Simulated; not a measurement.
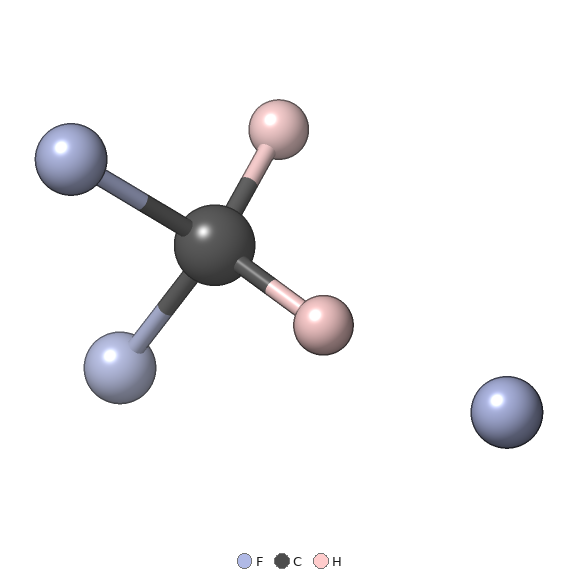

Source: calculation with the program.

A ball-and-stick model of a molecule. Every bond is drawn as one stick, whatever its order.

The species has charge −1 and is a spin singlet.

Description:

It has 6 atoms: 1 carbon, 2 hydrogen and 3 fluorine (CH2F3(-)). Judged by distances it falls into 2 fragments: CH2F2, F. The point group is Cs. Coordination: 1 C tetrahedral.

The PBE0-D4/def2-TZVPD run behind this (6 atoms in its input) took 30 s of wall time on 4 threads (processor not recorded). The program was a development build.
